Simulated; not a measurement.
# An O vacancy in rutile SnO2, 71 atoms, charge 0, part 3 of 3

PAW. The steps go on from the part before.

## Step 4: Elastic band between the two sites

The input, in.yaml:

```yaml
crystal:
  lattice:
    - [9.538092, 0.000000, 0.000000]
    - [0.000000, 9.538092, 0.000000]
    - [0.000000, 0.000000, 9.636303]
  atoms:
    - { symbol: Sn, position: [0.999924, 0.000266, 0.999978] }
    - { symbol: Sn, position: [0.000314, 0.999728, 0.332864] }
    - { symbol: Sn, position: [0.000404, 0.999917, 0.667091] }
    - { symbol: Sn, position: [0.001126, 0.499403, 0.999942] }
    - { symbol: Sn, position: [0.000345, 0.501254, 0.333299] }
    - { symbol: Sn, position: [0.000296, 0.501112, 0.666699] }
    - { symbol: Sn, position: [0.500753, 0.999037, 0.000002] }
    - { symbol: Sn, position: [0.499058, 0.999846, 0.333256] }
    - { symbol: Sn, position: [0.498898, 0.999848, 0.666645] }
    - { symbol: Sn, position: [0.499089, 0.501107, 0.000026] }
    - { symbol: Sn, position: [0.502194, 0.497732, 0.334946] }
    - { symbol: Sn, position: [0.502306, 0.498113, 0.665178] }
    - { symbol: Sn, position: [0.250130, 0.249500, 0.166591] }
    - { symbol: Sn, position: [0.247892, 0.248422, 0.500062] }
    - { symbol: Sn, position: [0.250506, 0.249707, 0.833676] }
    - { symbol: Sn, position: [0.250894, 0.749370, 0.166704] }
    - { symbol: Sn, position: [0.249212, 0.750939, 0.500002] }
    - { symbol: Sn, position: [0.250738, 0.749332, 0.833303] }
    - { symbol: Sn, position: [0.749938, 0.250405, 0.165926] }
    - { symbol: Sn, position: [0.750619, 0.249557, 0.499955] }
    - { symbol: Sn, position: [0.749727, 0.250249, 0.834004] }
    - { symbol: Sn, position: [0.750486, 0.749675, 0.166288] }
    - { symbol: Sn, position: [0.751786, 0.752293, 0.499893] }
    - { symbol: Sn, position: [0.750672, 0.750043, 0.833377] }
    - { symbol: O, position: [0.152658, 0.153296, 0.999940] }
    - { symbol: O, position: [0.152266, 0.152579, 0.333002] }
    - { symbol: O, position: [0.152346, 0.152779, 0.667195] }
    - { symbol: O, position: [0.155289, 0.651426, 0.000054] }
    - { symbol: O, position: [0.153004, 0.653632, 0.333013] }
    - { symbol: O, position: [0.153249, 0.653323, 0.666822] }
    - { symbol: O, position: [0.653597, 0.152110, 0.000021] }
    - { symbol: O, position: [0.649433, 0.156943, 0.333677] }
    - { symbol: O, position: [0.648670, 0.157635, 0.665837] }
    - { symbol: O, position: [0.652501, 0.654105, 0.999612] }
    - { symbol: O, position: [0.656435, 0.651247, 0.334783] }
    - { symbol: O, position: [0.656277, 0.651903, 0.665033] }
    - { symbol: O, position: [0.346104, 0.347677, 0.000348] }
    - { symbol: O, position: [0.348225, 0.343869, 0.334874] }
    - { symbol: O, position: [0.349164, 0.343569, 0.665184] }
    - { symbol: O, position: [0.348773, 0.844843, 0.999959] }
    - { symbol: O, position: [0.346892, 0.846830, 0.333220] }
    - { symbol: O, position: [0.346604, 0.847090, 0.666970] }
    - { symbol: O, position: [0.848090, 0.346536, 0.999890] }
    - { symbol: O, position: [0.842595, 0.351483, 0.334075] }
    - { symbol: O, position: [0.843211, 0.350733, 0.666245] }
    - { symbol: O, position: [0.846942, 0.847477, 0.000039] }
    - { symbol: O, position: [0.847431, 0.847826, 0.332765] }
    - { symbol: O, position: [0.847617, 0.847863, 0.666972] }
    - { symbol: O, position: [0.096553, 0.402328, 0.167643] }
    - { symbol: O, position: [0.095823, 0.402502, 0.500030] }
    - { symbol: O, position: [0.097358, 0.402921, 0.832388] }
    - { symbol: O, position: [0.097315, 0.902937, 0.166117] }
    - { symbol: O, position: [0.096436, 0.903749, 0.500020] }
    - { symbol: O, position: [0.097239, 0.902903, 0.833837] }
    - { symbol: O, position: [0.597940, 0.403286, 0.165030] }
    - { symbol: O, position: [0.596878, 0.402328, 0.834944] }
    - { symbol: O, position: [0.597287, 0.902870, 0.167566] }
    - { symbol: O, position: [0.597679, 0.904352, 0.499955] }
    - { symbol: O, position: [0.597881, 0.903644, 0.832302] }
    - { symbol: O, position: [0.402969, 0.096274, 0.166022] }
    - { symbol: O, position: [0.401915, 0.095837, 0.499919] }
    - { symbol: O, position: [0.403081, 0.096250, 0.834094] }
    - { symbol: O, position: [0.404529, 0.595756, 0.169398] }
    - { symbol: O, position: [0.403005, 0.596974, 0.500045] }
    - { symbol: O, position: [0.404398, 0.595756, 0.830679] }
    - { symbol: O, position: [0.902852, 0.097424, 0.167327] }
    - { symbol: O, position: [0.902497, 0.097637, 0.499964] }
    - { symbol: O, position: [0.902721, 0.097321, 0.832618] }
    - { symbol: O, position: [0.903865, 0.597055, 0.165854] }
    - { symbol: O, position: [0.904287, 0.598240, 0.500017] }
    - { symbol: O, position: [0.903869, 0.597194, 0.833933] }
  symmetry: { detect: false }
kpoints:
  mp_grid: { grid: [1, 1, 1], shift: [0.25, 0.25, 0.25] }
hamiltonian:
  xc: pbesol
scf:
  occupations: { method: fermi_dirac, width: 0.01 }
neb:
  images: 5
  f_tol: 0.06
  max_iterations: 90
  relax_end_points: true
  final_atoms:
    - { symbol: Sn, position: [0.999924, 0.000266, 0.999978] }
    - { symbol: Sn, position: [0.000314, 0.999728, 0.332864] }
    - { symbol: Sn, position: [0.000404, 0.999917, 0.667091] }
    - { symbol: Sn, position: [0.001126, 0.499403, 0.999942] }
    - { symbol: Sn, position: [0.000345, 0.501254, 0.333299] }
    - { symbol: Sn, position: [0.000296, 0.501112, 0.666699] }
    - { symbol: Sn, position: [0.500753, 0.999037, 0.000002] }
    - { symbol: Sn, position: [0.499058, 0.999846, 0.333256] }
    - { symbol: Sn, position: [0.498898, 0.999848, 0.666645] }
    - { symbol: Sn, position: [0.499089, 0.501107, 0.000026] }
    - { symbol: Sn, position: [0.502194, 0.497732, 0.334946] }
    - { symbol: Sn, position: [0.502306, 0.498113, 0.665178] }
    - { symbol: Sn, position: [0.250130, 0.249500, 0.166591] }
    - { symbol: Sn, position: [0.247892, 0.248422, 0.500062] }
    - { symbol: Sn, position: [0.250506, 0.249707, 0.833676] }
    - { symbol: Sn, position: [0.250894, 0.749370, 0.166704] }
    - { symbol: Sn, position: [0.249212, 0.750939, 0.500002] }
    - { symbol: Sn, position: [0.250738, 0.749332, 0.833303] }
    - { symbol: Sn, position: [0.749938, 0.250405, 0.165926] }
    - { symbol: Sn, position: [0.750619, 0.249557, 0.499955] }
    - { symbol: Sn, position: [0.749727, 0.250249, 0.834004] }
    - { symbol: Sn, position: [0.750486, 0.749675, 0.166288] }
    - { symbol: Sn, position: [0.751786, 0.752293, 0.499893] }
    - { symbol: Sn, position: [0.750672, 0.750043, 0.833377] }
    - { symbol: O, position: [0.152658, 0.153296, 0.999940] }
    - { symbol: O, position: [0.152266, 0.152579, 0.333002] }
    - { symbol: O, position: [0.152346, 0.152779, 0.667195] }
    - { symbol: O, position: [0.155289, 0.651426, 0.000054] }
    - { symbol: O, position: [0.153004, 0.653632, 0.333013] }
    - { symbol: O, position: [0.153249, 0.653323, 0.666822] }
    - { symbol: O, position: [0.653597, 0.152110, 0.000021] }
    - { symbol: O, position: [0.649433, 0.156943, 0.333677] }
    - { symbol: O, position: [0.648670, 0.157635, 0.665837] }
    - { symbol: O, position: [0.652501, 0.654105, 0.999612] }
    - { symbol: O, position: [0.656435, 0.651247, 0.334783] }
    - { symbol: O, position: [0.656277, 0.651903, 0.665033] }
    - { symbol: O, position: [0.346104, 0.347677, 0.000348] }
    - { symbol: O, position: [0.348225, 0.343869, 0.334874] }
    - { symbol: O, position: [0.349164, 0.343569, 0.665184] }
    - { symbol: O, position: [0.348773, 0.844843, 0.999959] }
    - { symbol: O, position: [0.346892, 0.846830, 0.333220] }
    - { symbol: O, position: [0.346604, 0.847090, 0.666970] }
    - { symbol: O, position: [0.848090, 0.346536, 0.999890] }
    - { symbol: O, position: [0.842595, 0.351483, 0.334075] }
    - { symbol: O, position: [0.843211, 0.350733, 0.666245] }
    - { symbol: O, position: [0.846942, 0.847477, 0.000039] }
    - { symbol: O, position: [0.847431, 0.847826, 0.332765] }
    - { symbol: O, position: [0.847617, 0.847863, 0.666972] }
    - { symbol: O, position: [0.096553, 0.402328, 0.167643] }
    - { symbol: O, position: [0.095823, 0.402502, 0.500030] }
    - { symbol: O, position: [0.097358, 0.402921, 0.832388] }
    - { symbol: O, position: [0.097315, 0.902937, 0.166117] }
    - { symbol: O, position: [0.096436, 0.903749, 0.500020] }
    - { symbol: O, position: [0.097239, 0.902903, 0.833837] }
    - { symbol: O, position: [0.597940, 0.403286, 0.165030] }
    - { symbol: O, position: [0.596878, 0.402328, 0.834944] }
    - { symbol: O, position: [0.597287, 0.902870, 0.167566] }
    - { symbol: O, position: [0.597679, 0.904352, 0.499955] }
    - { symbol: O, position: [0.597881, 0.903644, 0.832302] }
    - { symbol: O, position: [0.402969, 0.096274, 0.166022] }
    - { symbol: O, position: [0.401915, 0.095837, 0.499919] }
    - { symbol: O, position: [0.403081, 0.096250, 0.834094] }
    - { symbol: O, position: [0.404529, 0.595756, 0.169398] }
    - { symbol: O, position: [0.596860, 0.403140, 0.500000] }
    - { symbol: O, position: [0.404398, 0.595756, 0.830679] }
    - { symbol: O, position: [0.902852, 0.097424, 0.167327] }
    - { symbol: O, position: [0.902497, 0.097637, 0.499964] }
    - { symbol: O, position: [0.902721, 0.097321, 0.832618] }
    - { symbol: O, position: [0.903865, 0.597055, 0.165854] }
    - { symbol: O, position: [0.904287, 0.598240, 0.500017] }
    - { symbol: O, position: [0.903869, 0.597194, 0.833933] }
```

Launch:

```sh
$ dft run in.yaml --threads 8 --pin off --max-ram 118750MiB --runs-dir r --events-out ev --progress --plain --backend cuda --devices 0, --max-vram 170GiB
```

From the report of the run (the log itself wasn't saved):

```tsv
item	value
plane waves	17113
k points	1
bands	380
electrons	618
SCF iterations of the last step	5
free energy (eV)	-169152.4360
E at zero smearing (eV)	-169152.4360
Fermi energy (eV)	11.362
largest force (eV/Å)	0.022 on atom 11
```

It took 27 s on 1 × NVIDIA GB200 with 8 threads of Arm Neoverse-V2, shared host; peak host memory 2.5 GiB.

Images of the final band:

```tsv
image	path (Å)	energy (eV)	O64: x	y	z (Å)
0	0.00	0.000	3.844	5.694	4.818
1	0.50	0.548	4.104	5.436	4.818
2	1.00	1.589	4.426	5.113	4.818
3	1.49	2.103	4.770	4.769	4.818
4	1.99	1.587	5.115	4.425	4.818
5	2.49	0.544	5.438	4.101	4.818
6	2.99	0.000	5.697	3.843	4.818
```

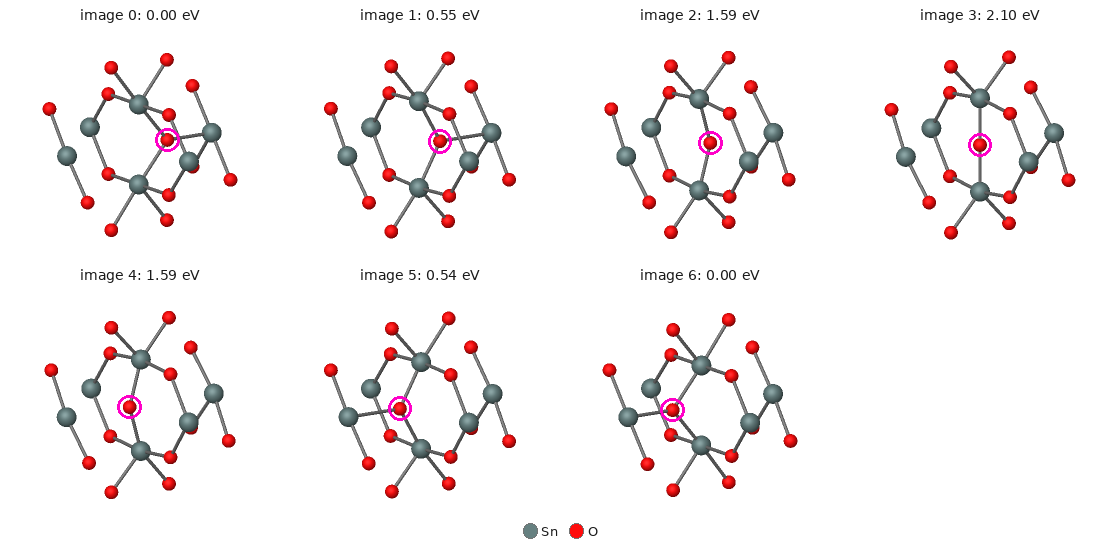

The atoms about the path in each image; O64 is ringed.

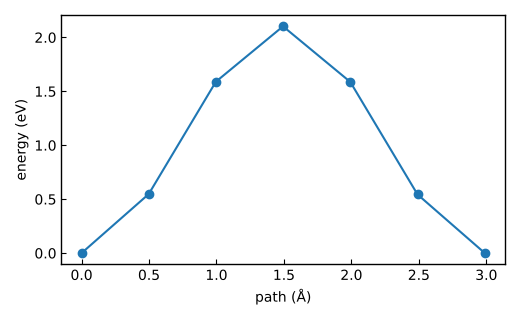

Energy along the path.

At the highest image the nearest atoms to O64 are Sn12 at 1.86 Å, Sn11 at 1.86 Å, O38 at 2.65 Å, O36 at 2.65 Å, O39 at 2.65 Å.

The barrier read from these images is 2.10 eV, at the single k point (¼, ¼, ¼) in a cell of 71 atoms.

## Step 5: HSE06 single point

The input, in.yaml:

```yaml
crystal:
  lattice:
    - [9.538092, 0.000000, 0.000000]
    - [0.000000, 9.538092, 0.000000]
    - [0.000000, 0.000000, 9.636303]
  atoms:
    - { symbol: Sn, position: [0.000149, 0.000023, 0.999985] }
    - { symbol: Sn, position: [0.000095, 0.000007, 0.332816] }
    - { symbol: Sn, position: [0.000168, 0.000082, 0.667153] }
    - { symbol: Sn, position: [0.000140, 0.500032, 0.999986] }
    - { symbol: Sn, position: [0.000088, 0.500119, 0.333172] }
    - { symbol: Sn, position: [0.000197, 0.499941, 0.666797] }
    - { symbol: Sn, position: [0.500140, 0.000031, 0.999984] }
    - { symbol: Sn, position: [0.500230, 0.999976, 0.333173] }
    - { symbol: Sn, position: [0.500052, 0.000084, 0.666797] }
    - { symbol: Sn, position: [0.500142, 0.500028, 0.999985] }
    - { symbol: Sn, position: [0.500167, 0.500056, 0.307171] }
    - { symbol: Sn, position: [0.500121, 0.500014, 0.692799] }
    - { symbol: Sn, position: [0.247791, 0.247679, 0.166178] }
    - { symbol: Sn, position: [0.252787, 0.252678, 0.499989] }
    - { symbol: Sn, position: [0.247851, 0.247741, 0.833938] }
    - { symbol: Sn, position: [0.247568, 0.752676, 0.165525] }
    - { symbol: Sn, position: [0.243249, 0.756922, 0.499984] }
    - { symbol: Sn, position: [0.247497, 0.752605, 0.834445] }
    - { symbol: Sn, position: [0.752786, 0.247457, 0.165523] }
    - { symbol: Sn, position: [0.757004, 0.243166, 0.499985] }
    - { symbol: Sn, position: [0.752714, 0.247387, 0.834446] }
    - { symbol: Sn, position: [0.752430, 0.752320, 0.166032] }
    - { symbol: Sn, position: [0.747505, 0.747395, 0.499981] }
    - { symbol: Sn, position: [0.752492, 0.752380, 0.833792] }
    - { symbol: O, position: [0.151405, 0.151296, 0.999824] }
    - { symbol: O, position: [0.152581, 0.152479, 0.334717] }
    - { symbol: O, position: [0.152650, 0.152548, 0.664980] }
    - { symbol: O, position: [0.151415, 0.654341, 0.999844] }
    - { symbol: O, position: [0.162145, 0.646104, 0.334936] }
    - { symbol: O, position: [0.162890, 0.645462, 0.664335] }
    - { symbol: O, position: [0.654442, 0.151311, 0.999843] }
    - { symbol: O, position: [0.646215, 0.162028, 0.334924] }
    - { symbol: O, position: [0.645571, 0.162772, 0.664347] }
    - { symbol: O, position: [0.653907, 0.653794, 0.999655] }
    - { symbol: O, position: [0.652889, 0.652781, 0.327508] }
    - { symbol: O, position: [0.652952, 0.652844, 0.672041] }
    - { symbol: O, position: [0.346380, 0.346261, 0.000314] }
    - { symbol: O, position: [0.347331, 0.347219, 0.327919] }
    - { symbol: O, position: [0.347394, 0.347283, 0.672471] }
    - { symbol: O, position: [0.345834, 0.848755, 0.000126] }
    - { symbol: O, position: [0.354714, 0.837280, 0.335636] }
    - { symbol: O, position: [0.354071, 0.838023, 0.665031] }
    - { symbol: O, position: [0.848864, 0.345728, 0.000126] }
    - { symbol: O, position: [0.837401, 0.354599, 0.335625] }
    - { symbol: O, position: [0.838147, 0.353956, 0.665044] }
    - { symbol: O, position: [0.848878, 0.848765, 0.000146] }
    - { symbol: O, position: [0.847629, 0.847522, 0.334986] }
    - { symbol: O, position: [0.847698, 0.847592, 0.665256] }
    - { symbol: O, position: [0.094005, 0.400350, 0.167042] }
    - { symbol: O, position: [0.095676, 0.401139, 0.499925] }
    - { symbol: O, position: [0.094496, 0.400797, 0.833067] }
    - { symbol: O, position: [0.096774, 0.903464, 0.167932] }
    - { symbol: O, position: [0.095549, 0.904624, 0.499985] }
    - { symbol: O, position: [0.096712, 0.903402, 0.832037] }
    - { symbol: O, position: [0.600745, 0.399605, 0.157733] }
    - { symbol: O, position: [0.600573, 0.399434, 0.842235] }
    - { symbol: O, position: [0.599378, 0.905677, 0.166904] }
    - { symbol: O, position: [0.599038, 0.904502, 0.500044] }
    - { symbol: O, position: [0.599823, 0.906167, 0.832927] }
    - { symbol: O, position: [0.400453, 0.093885, 0.167045] }
    - { symbol: O, position: [0.401248, 0.095565, 0.499926] }
    - { symbol: O, position: [0.400895, 0.094375, 0.833062] }
    - { symbol: O, position: [0.399711, 0.600633, 0.157732] }
    - { symbol: O, position: [0.500125, 0.500003, 0.499985] }
    - { symbol: O, position: [0.399539, 0.600461, 0.842238] }
    - { symbol: O, position: [0.903573, 0.096661, 0.167920] }
    - { symbol: O, position: [0.904714, 0.095454, 0.499985] }
    - { symbol: O, position: [0.903510, 0.096598, 0.832050] }
    - { symbol: O, position: [0.905792, 0.599274, 0.166907] }
    - { symbol: O, position: [0.904608, 0.598924, 0.500044] }
    - { symbol: O, position: [0.906283, 0.599717, 0.832924] }
  symmetry: { detect: false }
kpoints:
  mp_grid: { grid: [1, 1, 1], shift: [0.25, 0.25, 0.25] }
hamiltonian:
  xc: hse06
scf:
  occupations: { method: fermi_dirac, width: 0.01 }
output:
  forces: true
  eigenvalues: true
  populations: true
  eigenstates: { kpoints: [[0.25, 0.25, 0.25]], e_range: [-6.0, 6.0], localisation: true }
```

Launch:

```sh
$ dft run in.yaml --threads 8 --pin off --max-ram 118750MiB --runs-dir r --events-out ev --progress --plain --backend cuda --devices 0, --max-vram 170GiB
```

The log of this run was not kept. Its report gave:

```tsv
item	value
plane waves	17113
k points	1
bands	380
electrons	618
SCF iterations	18
outer exchange loops	2
free energy (eV)	-171334.8031
E at zero smearing (eV)	-171334.8031
Fermi energy (eV)	11.745
largest force (eV/Å)	0.162 on atom 63
```

Wall time 17 s (1 × NVIDIA GB200 with 8 threads of Arm Neoverse-V2, shared host); peak host memory 3.4 GiB.

The program warns that the k points sampled are too few to trust the gap.

At the single k point (¼, ¼, ¼) the filled levels end at 11.090 eV and the empty ones begin at 12.400 eV, a spacing of 1.31 eV.

Frontier states and how far they spread:

```tsv
level (eV)	spin	filling	atoms sharing it	main element	its share	largest atom
0.00	both	2.00	50.9	O	0.58	–
1.31	both	0.00	18.6	O	0.58	Sn20 (0.14)
1.75	both	0.00	43.2	O	0.60	–
```

## Step 6: What came out

The summary covers parts 1 to 3.

| level | time | top filled to lowest empty (eV) |
| --- | --- | --- |
| PBEsol, relaxation | 4 s (GPU) | 1.38 |
| HSE06 | 17 s (GPU) | 2.13 |
| HSE06, at the band's top | 17 s (GPU) | 1.31 |

| quantity | value |
| --- | --- |
| relaxation | 5 recorded steps, 0.79 eV gained |
| largest shift | 0.11 Å (O33) |
| barrier forwards, backwards | 2.10, 2.10 eV |
| jump | O by 2.62 Å |
| band iterations | 7 |
| top less start by HSE06 | 2.54 eV |

The relaxation lowers the energy by 0.79 eV; the largest shift is 0.11 Å (O33). The PBEsol barrier is 2.10 eV forwards and 2.10 eV back, about 81 times kT at 300 K. The cell's size and k points aren't converged for it. The top is a first-order saddle. On the same two geometries HSE06 gives 2.54 eV. At the same k points, PBEsol gives a spacing 0.75 eV smaller than the 2.13 eV of HSE06. In a defect cell this spacing can involve defect levels, so it need not be the gap.
